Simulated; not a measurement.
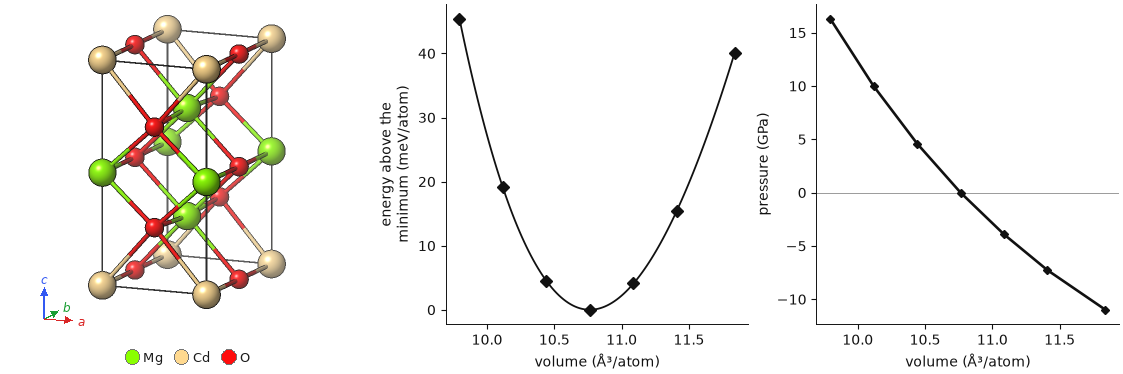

Plotted: energy above the minimum and pressure against volume for Mg₃CdO₄, space group Pmmm (No. 47) (cell built by us, not taken from a database). The conventional cell is drawn beside the plot.

Cell as given: a = 3.097 Å, b = 4.430 Å, c = 6.277 Å, α = 90.00°, β = 90.00°, γ = 90.00°; 8 atoms.

Method: third-order Birch-Murnaghan fit to density functional energies at scaled volumes of the given relaxed cell, shape and atoms relaxed at each volume; energies count from the fitted minimum; plane waves with PAW datasets, Γ-centred k mesh. Level: PBE, no spin polarisation.

- wave cutoff: 420 eV
- k mesh: 10×6×6
- occupations: Gaussian
- smearing width: 0.02 eV

> Give the fitted equation-of-state parameters.

A third-order Birch–Murnaghan fit gives V0 = 10.76 Å³/atom, B0 = 141 GPa and B′ = 4.3.

> What does the pressure do across the range?

It falls from 16.32 GPa at volume 9.795 Å³/atom to −10.99 GPa at 11.840 Å³/atom, and changes sign near 10.76 Å³/atom.

Timing: 7 of the runs behind this (inputs of 8 atoms) needed 15 to 76 s of wall time each (median 17 s), on one thread of AMD EPYC 9R45 (Zen 5) or Intel Xeon Platinum 8259CL (Skylake/Cascade Lake). The hosts were shared, so the times are rough. The program was a development build.
